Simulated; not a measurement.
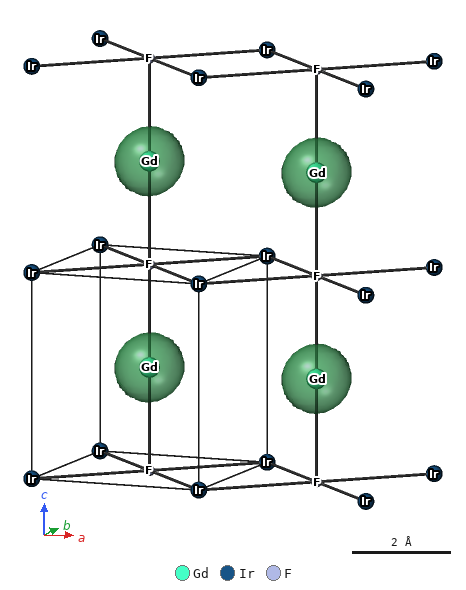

The picture shows: GdIrF. Isosurfaces of the spin density (up minus down) at +1 (green) and −1 e/Å³ (red), seen slightly off an axis. Sticks mark near contacts.

Space group P4/mmm; a structure generated by program, which may or may not match a known phase; spin-polarised.

Method: DFT PBE, scalar-relativistic, plane waves, PAW.

In a PAW calculation such maps are meaningful between the atoms, not at the nuclei.

```
Gd Ir F
1.0
     3.70584    0.00000    0.00000
     0.00000    3.70584    0.00000
     0.00000    0.00000    4.29261
Gd Ir F
1 1 1
Direct
  0.50000 0.50000 0.50000
  0.00000 0.00000 0.00000
  0.50000 0.50000 0.00000
```

Describe the spin distribution.

Answer. The largest spin moments sit on Gd: +6.7 μB in one cell of 3 atoms, with smaller moments on other sites: Ir (up to +0.26 μB) and F (up to +0.05 μB): parallel main moments, as the calculation's own cell holds one site of this kind. The cell of the calculation (3 atoms) carries 7.4 μB of net spin moment. Only one sign reaches the isovalue.

Run time: the run behind this (3 atoms in its input, 2 SCF iterations) took 2.7 min of wall time on one thread of Arm Neoverse N1, with a peak memory of 0.71 GiB. The host was shared with other jobs. The program was a development build.
